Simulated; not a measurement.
# Geometry relaxation, with input and output: C2H7AlO (part 2 of 3)

The same run, continued: C2H7AlO, SMILES [CH3][Al]([CH3])[OH]; MP2/6-31G*, RHF. The geometry comes from this level: PBE0-D4/def2-TZVP.

Geometry of the input (Å):
```
C  -0.0159  1.5137  -1.0557
Al -0.2294  -0.2423  -0.2466
C  0.5375  -0.7542  1.4758
O  -1.1359  -1.3699  -1.1484
H  1.0378  1.8072  -1.1050
H  -0.5230  2.2837  -0.4642
H  -0.4255  1.5482  -2.0677
H  1.5304  -1.1971  1.3372
H  -0.0688  -1.4951  2.0045
H  0.6670  0.1080  2.1362
H  -1.3086  -2.2595  -0.8455
```

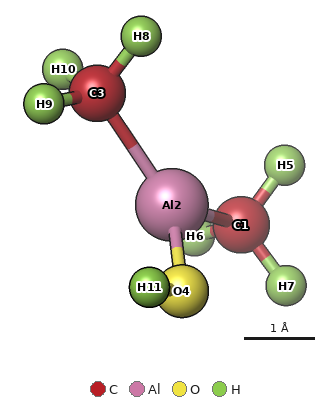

*The geometry at step 12 of the log (ball-and-stick view, seen at a tilt; atoms are numbered from 1 in the order of the input).*

### Trajectory as extended XYZ, continued
```
11
Properties=species:S:1:pos:R:3:forces:R:3 step=2 energy=-10806.62030
C    -0.0144    1.5196   -1.0571    0.0150   0.0777  -0.0171
Al   -0.2307   -0.2458   -0.2480    0.1447   0.1539   0.1633
C     0.5418   -0.7569    1.4830    0.0382  -0.0288   0.0584
O    -1.1432   -1.3756   -1.1612   -0.1687  -0.0869  -0.2539
H     1.0387    1.8161   -1.1106    0.0040  -0.0044  -0.0041
H    -0.5231    2.2920   -0.4696   -0.0064  -0.0022   0.0006
H    -0.4238    1.5530   -2.0698   -0.0057  -0.0029  -0.0141
H     1.5378   -1.1952    1.3483    0.0040  -0.0005  -0.0037
H    -0.0587   -1.4989    2.0183   -0.0054  -0.0056   0.0090
H     0.6664    0.1065    2.1438   -0.0064   0.0148   0.0027
H    -1.3253   -2.2721   -0.8564   -0.0132  -0.1150   0.0590
11
Properties=species:S:1:pos:R:3:forces:R:3 step=3 energy=-10806.62314
C    -0.0129    1.5224   -1.0581    0.0028   0.0077  -0.0056
Al   -0.2293   -0.2473   -0.2464    0.0156   0.0029   0.0314
C     0.5455   -0.7589    1.4889    0.0025  -0.0100   0.0072
O    -1.1511   -1.3777   -1.1712   -0.0351  -0.0068  -0.0563
H     1.0403    1.8185   -1.1132   -0.0033  -0.0008   0.0018
H    -0.5233    2.2945   -0.4714    0.0021  -0.0037  -0.0006
H    -0.4232    1.5528   -2.0711    0.0002  -0.0053   0.0046
H     1.5451   -1.1897    1.3550   -0.0055   0.0051  -0.0009
H    -0.0506   -1.5040    2.0256    0.0027   0.0045  -0.0066
H     0.6619    0.1081    2.1473   -0.0017  -0.0002  -0.0048
H    -1.3367   -2.2757   -0.8648    0.0197   0.0066   0.0299
11
Properties=species:S:1:pos:R:3:forces:R:3 step=4 energy=-10806.62335
C    -0.0121    1.5226   -1.0583    0.0012  -0.0018  -0.0004
Al   -0.2295   -0.2469   -0.2459    0.0009  -0.0115   0.0100
C     0.5456   -0.7597    1.4889   -0.0022  -0.0048  -0.0011
O    -1.1541   -1.3766   -1.1716   -0.0155   0.0054  -0.0310
H     1.0411    1.8185   -1.1138   -0.0020  -0.0004   0.0006
H    -0.5225    2.2950   -0.4722    0.0007  -0.0008  -0.0011
H    -0.4227    1.5511   -2.0711    0.0003  -0.0010   0.0019
H     1.5470   -1.1859    1.3550   -0.0020   0.0030   0.0003
H    -0.0484   -1.5078    2.0234    0.0024   0.0018  -0.0022
H     0.6575    0.1071    2.1483   -0.0008  -0.0014  -0.0014
H    -1.3362   -2.2745   -0.8622    0.0171   0.0114   0.0244
11
Properties=species:S:1:pos:R:3:forces:R:3 step=5 energy=-10806.62376
C    -0.0105    1.5231   -1.0601    0.0036   0.0037   0.0026
Al   -0.2303   -0.2454   -0.2468   -0.0049  -0.0056  -0.0037
C     0.5439   -0.7632    1.4868    0.0029   0.0030  -0.0003
O    -1.1590   -1.3738   -1.1718   -0.0018  -0.0016   0.0001
H     1.0427    1.8189   -1.1141   -0.0003   0.0011  -0.0002
H    -0.5220    2.2963   -0.4761    0.0008  -0.0002  -0.0006
H    -0.4194    1.5503   -2.0737    0.0007  -0.0027   0.0026
H     1.5507   -1.1764    1.3533   -0.0006   0.0018  -0.0007
H    -0.0424   -1.5210    2.0159   -0.0014   0.0000  -0.0042
H     0.6442    0.1011    2.1513    0.0000   0.0000   0.0026
H    -1.3323   -2.2674   -0.8442    0.0011   0.0004   0.0019
11
Properties=species:S:1:pos:R:3:forces:R:3 step=6 energy=-10806.62382
C    -0.0085    1.5227   -1.0603   -0.0001  -0.0007  -0.0005
Al   -0.2316   -0.2455   -0.2474    0.0014   0.0002   0.0022
C     0.5440   -0.7630    1.4857   -0.0015   0.0016  -0.0022
O    -1.1634   -1.3737   -1.1696   -0.0002   0.0017  -0.0004
H     1.0448    1.8183   -1.1127    0.0001  -0.0010   0.0004
H    -0.5209    2.2963   -0.4776   -0.0003   0.0000  -0.0002
H    -0.4158    1.5495   -2.0746    0.0003   0.0008  -0.0004
H     1.5551   -1.1654    1.3522    0.0012  -0.0005  -0.0001
H    -0.0364   -1.5290    2.0094    0.0013  -0.0013  -0.0006
H     0.6346    0.0989    2.1548   -0.0015   0.0005   0.0008
H    -1.3362   -2.2665   -0.8395   -0.0006  -0.0014   0.0010
11
Properties=species:S:1:pos:R:3:forces:R:3 step=7 energy=-10806.62385
C    -0.0007    1.5204   -1.0636   -0.0038  -0.0124   0.0008
Al   -0.2366   -0.2452   -0.2477    0.0044   0.0026   0.0006
C     0.5451   -0.7637    1.4823    0.0117  -0.0161   0.0337
O    -1.1835   -1.3701   -1.1594    0.0049   0.0052   0.0064
H     1.0539    1.8123   -1.1069    0.0013   0.0001   0.0004
H    -0.5161    2.2961   -0.4866   -0.0011   0.0037   0.0006
H    -0.3991    1.5469   -2.0813   -0.0012   0.0017  -0.0039
H     1.5782   -1.1108    1.3496   -0.0492   0.0170   0.0141
H    -0.0025   -1.5715    1.9812    0.0373   0.0431  -0.0171
H     0.5849    0.0873    2.1725   -0.0007  -0.0463  -0.0299
H    -1.3580   -2.2591   -0.8196   -0.0036   0.0013  -0.0056
11
Properties=species:S:1:pos:R:3:forces:R:3 step=8 energy=-10806.62399
C    -0.0022    1.5200   -1.0632    0.0008  -0.0051   0.0012
Al   -0.2351   -0.2457   -0.2471   -0.0031   0.0010  -0.0010
C     0.5454   -0.7637    1.4836    0.0084  -0.0100   0.0188
O    -1.1807   -1.3687   -1.1622    0.0057   0.0020   0.0086
H     1.0522    1.8128   -1.1087    0.0005   0.0002  -0.0006
H    -0.5168    2.2961   -0.4858   -0.0009   0.0002   0.0000
H    -0.4025    1.5455   -2.0801   -0.0001   0.0013  -0.0015
H     1.5753   -1.1178    1.3525   -0.0167   0.0070   0.0007
H    -0.0049   -1.5651    1.9875    0.0102   0.0132  -0.0097
H     0.5921    0.0882    2.1707   -0.0030  -0.0116  -0.0130
H    -1.3570   -2.2589   -0.8265   -0.0018   0.0021  -0.0036
11
Properties=species:S:1:pos:R:3:forces:R:3 step=9 energy=-10806.62405
C    -0.0007    1.5185   -1.0631    0.0004   0.0035  -0.0004
Al   -0.2355   -0.2459   -0.2460   -0.0042  -0.0024  -0.0065
C     0.5459   -0.7638    1.4833    0.0021  -0.0006   0.0043
O    -1.1836   -1.3669   -1.1600   -0.0020  -0.0013  -0.0013
H     1.0537    1.8112   -1.1073    0.0010   0.0009  -0.0003
H    -0.5162    2.2949   -0.4869    0.0002   0.0012  -0.0005
H    -0.3996    1.5436   -2.0807    0.0000   0.0001  -0.0011
H     1.5790   -1.1067    1.3523    0.0023   0.0003   0.0010
H     0.0027   -1.5716    1.9831    0.0003  -0.0024   0.0017
H     0.5829    0.0864    2.1722    0.0001   0.0005   0.0032
H    -1.3631   -2.2570   -0.8263   -0.0003   0.0002   0.0001
11
Properties=species:S:1:pos:R:3:forces:R:3 step=10 energy=-10806.62416
C     0.0036    1.5159   -1.0645    0.0019   0.0087  -0.0044
Al   -0.2371   -0.2468   -0.2456   -0.0056   0.0026  -0.0014
C     0.5472   -0.7642    1.4823    0.0129  -0.0073   0.0139
O    -1.1948   -1.3628   -1.1554   -0.0031  -0.0034  -0.0037
H     1.0584    1.8079   -1.1046    0.0008  -0.0002  -0.0001
H    -0.5138    2.2941   -0.4923    0.0001  -0.0019   0.0000
H    -0.3909    1.5397   -2.0838    0.0001  -0.0001  -0.0005
H     1.5914   -1.0741    1.3536   -0.0109   0.0038   0.0030
H     0.0254   -1.5940    1.9694    0.0051   0.0057  -0.0033
H     0.5552    0.0785    2.1819   -0.0011  -0.0068  -0.0044
H    -1.3789   -2.2515   -0.8204   -0.0001  -0.0012   0.0007
11
Properties=species:S:1:pos:R:3:forces:R:3 step=11 energy=-10806.62134 accepted=F
C     0.0179    1.5079   -1.0692   -0.0169   0.0253  -0.0022
Al   -0.2517   -0.2455   -0.2389    0.0420  -0.0146  -0.0226
C     0.5511   -0.7657    1.4799    0.1177  -0.0770   0.1821
O    -1.2316   -1.3494   -1.1393   -0.0169   0.0002  -0.0010
H     1.0750    1.7932   -1.0957   -0.0058  -0.0110   0.0050
H    -0.5038    2.2951   -0.5128    0.0050  -0.0038  -0.0072
H    -0.3610    1.5255   -2.0949    0.0014  -0.0010   0.0078
H     1.6309   -0.9629    1.3552   -0.2719   0.0496   0.0454
H     0.1045   -1.6695    1.9236    0.1134   0.2122  -0.0826
H     0.4630    0.0490    2.2166    0.0285  -0.1829  -0.1295
H    -1.4288   -2.2351   -0.8038    0.0036   0.0030   0.0047
11
Properties=species:S:1:pos:R:3:forces:R:3 step=12 energy=-10806.62371 accepted=F
C     0.0049    1.5167   -1.0649   -0.0314  -0.0117   0.0108
Al   -0.2468   -0.2450   -0.2435    0.0915  -0.0100  -0.0003
C     0.5482   -0.7641    1.4829   -0.0439   0.0127  -0.0246
O    -1.1948   -1.3661   -1.1574   -0.0192  -0.0009   0.0104
H     1.0601    1.8069   -1.1049    0.0001  -0.0141   0.0073
H    -0.5113    2.2946   -0.4915    0.0000   0.0153  -0.0058
H    -0.3900    1.5419   -2.0840   -0.0010   0.0027  -0.0012
H     1.5925   -1.0718    1.3530   -0.0076   0.0045  -0.0112
H     0.0274   -1.5947    1.9690    0.0069  -0.0016   0.0100
H     0.5541    0.0786    2.1821    0.0027  -0.0044   0.0083
H    -1.3788   -2.2542   -0.8203    0.0021   0.0075  -0.0038
11
Properties=species:S:1:pos:R:3:forces:R:3 step=13 energy=-10806.62419
C     0.0042    1.5161   -1.0651   -0.0008   0.0008  -0.0008
Al   -0.2382   -0.2465   -0.2455    0.0016   0.0013   0.0026
C     0.5475   -0.7646    1.4825    0.0000  -0.0009   0.0007
O    -1.1971   -1.3625   -1.1544   -0.0015  -0.0015  -0.0025
H     1.0592    1.8075   -1.1044    0.0004  -0.0007   0.0002
H    -0.5133    2.2945   -0.4933    0.0001   0.0000  -0.0002
H    -0.3896    1.5398   -2.0847    0.0003  -0.0001  -0.0001
H     1.5927   -1.0698    1.3540   -0.0001   0.0012   0.0003
H     0.0288   -1.5971    1.9677    0.0011   0.0006  -0.0010
H     0.5515    0.0768    2.1835   -0.0007  -0.0014  -0.0004
H    -1.3803   -2.2515   -0.8198   -0.0003   0.0007   0.0011
11
Properties=species:S:1:pos:R:3:forces:R:3 step=14 energy=-10806.62424
C     0.0059    1.5155   -1.0660   -0.0010  -0.0046   0.0013
Al   -0.2392   -0.2466   -0.2453    0.0042   0.0012   0.0055
C     0.5484   -0.7650    1.4823   -0.0052   0.0022  -0.0068
O    -1.2017   -1.3611   -1.1524   -0.0010   0.0006  -0.0008
H     1.0611    1.8064   -1.1028    0.0002  -0.0001   0.0000
H    -0.5130    2.2945   -0.4963    0.0000   0.0001  -0.0001
H    -0.3852    1.5384   -2.0867    0.0002   0.0000  -0.0002
H     1.5976   -1.0563    1.3550    0.0035   0.0003  -0.0010
H     0.0389   -1.6063    1.9616   -0.0009  -0.0026   0.0003
H     0.5401    0.0724    2.1879   -0.0008   0.0015   0.0008
H    -1.3874   -2.2492   -0.8167    0.0008   0.0013   0.0010
11
Properties=species:S:1:pos:R:3:forces:R:3 step=15 energy=-10806.62191 accepted=F
C     0.0210    1.5089   -1.0731   -0.0020  -0.0237   0.0050
Al   -0.2471   -0.2472   -0.2431    0.0035  -0.0091   0.0071
C     0.5551   -0.7681    1.4794    0.0892  -0.0507   0.1281
O    -1.2452   -1.3461   -1.1324    0.0128   0.0140   0.0121
H     1.0779    1.7962   -1.0893   -0.0094   0.0009  -0.0005
H    -0.5086    2.2934   -0.5208    0.0040  -0.0029  -0.0035
H    -0.3489    1.5246   -2.1021    0.0029   0.0009   0.0093
H     1.6390   -0.9395    1.3620   -0.2429   0.0370   0.0465
H     0.1239   -1.6854    1.9087    0.1033   0.1959  -0.0726
H     0.4417    0.0362    2.2238    0.0334  -0.1734  -0.1337
H    -1.4432   -2.2302   -0.7926    0.0053   0.0111   0.0022
11
Properties=species:S:1:pos:R:3:forces:R:3 step=16 energy=-10806.62422 accepted=F
C     0.0067    1.5141   -1.0668    0.0075   0.0113   0.0037
Al   -0.2387   -0.2462   -0.2440   -0.0151  -0.0009  -0.0155
C     0.5483   -0.7659    1.4823    0.0118  -0.0032   0.0070
O    -1.2063   -1.3568   -1.1511    0.0066  -0.0121   0.0115
H     1.0619    1.8052   -1.1033   -0.0009   0.0011  -0.0003
H    -0.5126    2.2939   -0.4985    0.0008   0.0002  -0.0007
H    -0.3837    1.5362   -2.0878   -0.0006  -0.0042   0.0015
H     1.6003   -1.0482    1.3557   -0.0034   0.0012   0.0006
H     0.0448   -1.6129    1.9584   -0.0004   0.0018  -0.0034
H     0.5327    0.0692    2.1906   -0.0020  -0.0006   0.0005
H    -1.3879   -2.2457   -0.8148   -0.0043   0.0053  -0.0049
11
Properties=species:S:1:pos:R:3:forces:R:3 step=17 energy=-10806.62425
C     0.0065    1.5151   -1.0661    0.0007   0.0002   0.0007
Al   -0.2391   -0.2465   -0.2450   -0.0008  -0.0002  -0.0012
C     0.5484   -0.7652    1.4820   -0.0007   0.0006  -0.0010
O    -1.2030   -1.3601   -1.1518    0.0002  -0.0006   0.0020
H     1.0617    1.8060   -1.1027    0.0001  -0.0001  -0.0001
H    -0.5127    2.2944   -0.4972    0.0001  -0.0003  -0.0002
H    -0.3843    1.5374   -2.0870    0.0000  -0.0001  -0.0005
H     1.5989   -1.0522    1.3551    0.0020   0.0004  -0.0004
H     0.0416   -1.6093    1.9594   -0.0004  -0.0019   0.0001
H     0.5363    0.0710    2.1889   -0.0008   0.0008   0.0012
H    -1.3886   -2.2479   -0.8150   -0.0001   0.0012  -0.0006
11
Properties=species:S:1:pos:R:3:forces:R:3 step=18 energy=-10806.62431
C     0.0096    1.5133   -1.0674    0.0040   0.0056  -0.0020
Al   -0.2394   -0.2465   -0.2447   -0.0142  -0.0005  -0.0079
C     0.5492   -0.7661    1.4808    0.0091  -0.0036   0.0071
O    -1.2121   -1.3560   -1.1475    0.0059  -0.0025   0.0064
H     1.0648    1.8046   -1.1005    0.0003   0.0005  -0.0004
H    -0.5120    2.2937   -0.5019   -0.0001  -0.0012   0.0002
H    -0.3774    1.5339   -2.0897    0.0000  -0.0002  -0.0003
H     1.6063   -1.0294    1.3564   -0.0018   0.0008   0.0016
H     0.0579   -1.6249    1.9482    0.0008   0.0005  -0.0013
H     0.5165    0.0632    2.1954   -0.0012  -0.0007  -0.0005
H    -1.3978   -2.2430   -0.8084   -0.0028   0.0013  -0.0031
11
Properties=species:S:1:pos:R:3:forces:R:3 step=19 energy=-10806.62330 accepted=F
C     0.0202    1.5074   -1.0722   -0.0032   0.0297   0.0024
Al   -0.2491   -0.2436   -0.2385   -0.0015  -0.0260  -0.0614
C     0.5522   -0.7692    1.4774    0.0780  -0.0432   0.1274
O    -1.2409   -1.3430   -1.1344    0.0069  -0.0033   0.0333
H     1.0765    1.7962   -1.0910   -0.0045  -0.0034   0.0025
H    -0.5088    2.2936   -0.5216    0.0045   0.0018  -0.0059
H    -0.3510    1.5211   -2.1007    0.0004  -0.0045   0.0083
H     1.6325   -0.9459    1.3585   -0.1584   0.0248   0.0263
H     0.1196   -1.6819    1.9090    0.0647   0.1260  -0.0474
H     0.4466    0.0337    2.2206    0.0197  -0.1067  -0.0726
H    -1.4322   -2.2257   -0.7867   -0.0066   0.0047  -0.0128
11
Properties=species:S:1:pos:R:3:forces:R:3 step=20 energy=-10806.62435
C     0.0112    1.5127   -1.0682    0.0029   0.0035  -0.0009
Al   -0.2406   -0.2464   -0.2443   -0.0088  -0.0017  -0.0067
C     0.5500   -0.7665    1.4804    0.0052  -0.0018   0.0041
O    -1.2162   -1.3547   -1.1455    0.0040  -0.0012   0.0060
H     1.0665    1.8037   -1.0985    0.0000   0.0004  -0.0002
H    -0.5120    2.2935   -0.5048    0.0000  -0.0004   0.0001
H    -0.3730    1.5325   -2.0916   -0.0001  -0.0003  -0.0001
H     1.6102   -1.0172    1.3572    0.0000   0.0007   0.0003
H     0.0672   -1.6328    1.9425   -0.0003  -0.0009  -0.0005
H     0.5065    0.0588    2.1990   -0.0011   0.0007   0.0007
H    -1.4042   -2.2408   -0.8055   -0.0018   0.0011  -0.0027
11
Properties=species:S:1:pos:R:3:forces:R:3 step=21 energy=-10806.62436
C     0.0182    1.5096   -1.0710    0.0021  -0.0046  -0.0035
Al   -0.2425   -0.2475   -0.2447   -0.0114   0.0031   0.0090
C     0.5530   -0.7676    1.4784    0.0224  -0.0130   0.0254
O    -1.2359   -1.3483   -1.1354    0.0072   0.0024  -0.0006
H     1.0738    1.8006   -1.0918   -0.0018   0.0005  -0.0008
H    -0.5108    2.2918   -0.5150    0.0007  -0.0027   0.0002
H    -0.3564    1.5267   -2.0981    0.0011   0.0014   0.0010
H     1.6263   -0.9663    1.3611   -0.0467   0.0086   0.0123
H     0.1048   -1.6651    1.9184    0.0223   0.0384  -0.0150
H     0.4639    0.0417    2.2129    0.0050  -0.0356  -0.0284
H    -1.4288   -2.2328   -0.7941   -0.0010   0.0016   0.0004
11
Properties=species:S:1:pos:R:3:forces:R:3 step=22 energy=-10806.62425 accepted=F
C     0.0171    1.5099   -1.0707   -0.0133   0.0048   0.0076
Al   -0.2496   -0.2442   -0.2401    0.0392  -0.0206  -0.0250
C     0.5524   -0.7674    1.4789   -0.0054   0.0017   0.0262
O    -1.2285   -1.3509   -1.1395   -0.0135   0.0090   0.0122
H     1.0735    1.7976   -1.0924   -0.0011  -0.0045   0.0024
H    -0.5091    2.2948   -0.5158    0.0017   0.0048  -0.0036
H    -0.3579    1.5263   -2.0976   -0.0004  -0.0008   0.0010
H     1.6241   -0.9683    1.3583   -0.0267   0.0069  -0.0030
H     0.1043   -1.6636    1.9200    0.0111   0.0185  -0.0056
H     0.4678    0.0410    2.2141    0.0042  -0.0198  -0.0092
H    -1.4285   -2.2325   -0.7946    0.0042  -0.0001  -0.0030
```

Time and hardware: a run of the calculation behind this (11 atoms in its input) took 1.9 min (wall time) on one thread of Arm Neoverse V1. Command: `dft run input.yaml --threads 1 --pin off --max-ram 3480MiB --events-out events.jsonl --progress --plain --runs-dir runs`. The host was shared, and the program was a development build.
